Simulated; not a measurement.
# Bands of GeS₂ along high-symmetry lines

A single layer of GeS₂ with a hexagonal cell, 2.8 Å from its lowest to its highest nuclei; a = 3.414 Å in the plane. The plot shows bands calculated with the PBE functional (a plane-wave cutoff of 420 eV and 6 × 6 × 1 k-points). Dots are the computed points. Zero is the top of the valence band.

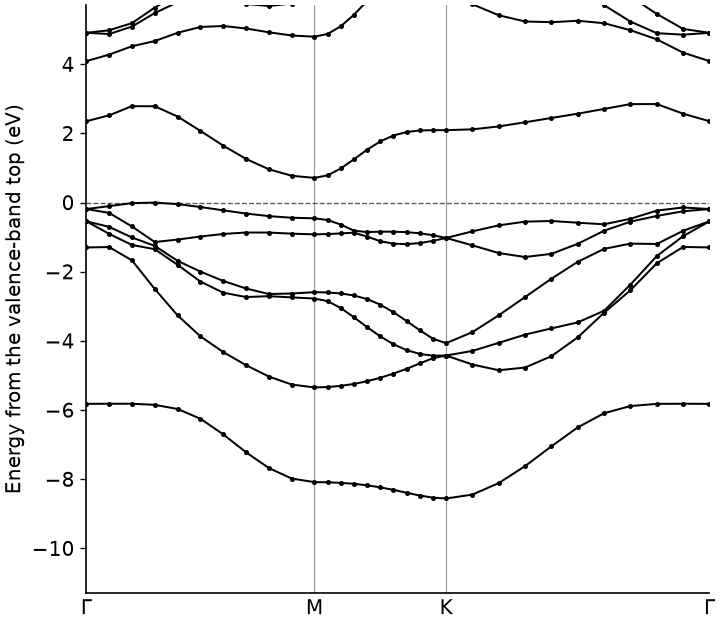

Along this path the valence-band top lies between Γ and M (about 30 % of the way from Γ) and the conduction-band bottom at M. The gap between them is 0.71 eV and indirect; the smallest vertical gap is 1.17 eV, at M. The uppermost set of filled bands, five in number, spans 5.3 eV on these lines. A gap of 0.5 eV parts them from the next set. Gaps from PBE tend to fall short of measured ones, often by a third or more. Spin–orbit coupling isn't included.

```
point  highest filled (eV)  lowest empty (eV)  difference (eV)
    Γ                −0.19               2.35             2.54
    M                −0.46               0.71             1.17
    K                −1.02               2.09             3.12
```

Run time: 3.4 s on 4 threads of Arm Neoverse N1, shared host (SCF and bands, PBE, GeS2, 3 atoms, k-mesh 6×6×1, cutoff 420 eV).
